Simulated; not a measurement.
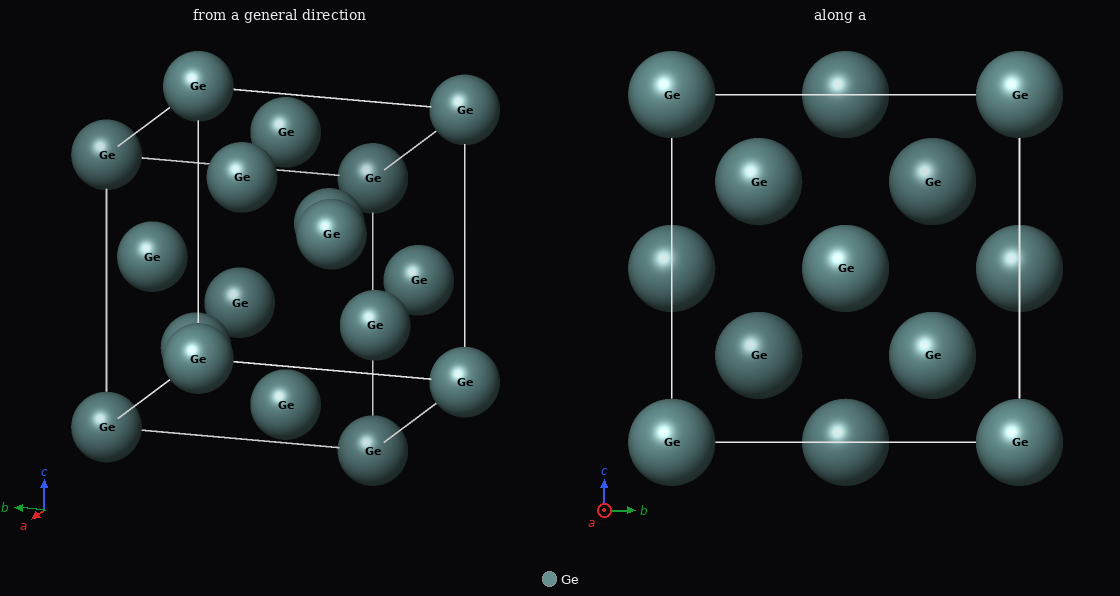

Crystal structure, spheres-only style, seen from a general direction and along the a axis. Thin lines show the conventional unit cell, with boundary atoms drawn in all their periodic places.

Edges and angles: a = 5.660 Å, b = 5.660 Å, c = 5.660 Å, α = 90.00°, β = 90.00°, γ = 90.00°.

What is the number of atoms per cell?

Answer. 8 (germanium), counting shared atoms by their share.

Give the crystal system and centring.

Answer. Face-centred cubic.

Identify the space group.

Answer. Fd-3m (No. 227), with Ge on 8a.

Which known structure type is this?

Answer. Diamond.

Starting structure: the standard structure of this element. Earlier steps of the study may have refined or changed the cell and positions. The program was used for an electronic-structure calculation on it.

Run time: a run of the PBE single point behind this (2 atoms in its input) took 0.78 s of wall time on 4 threads (processor not recorded). The program was a development build.
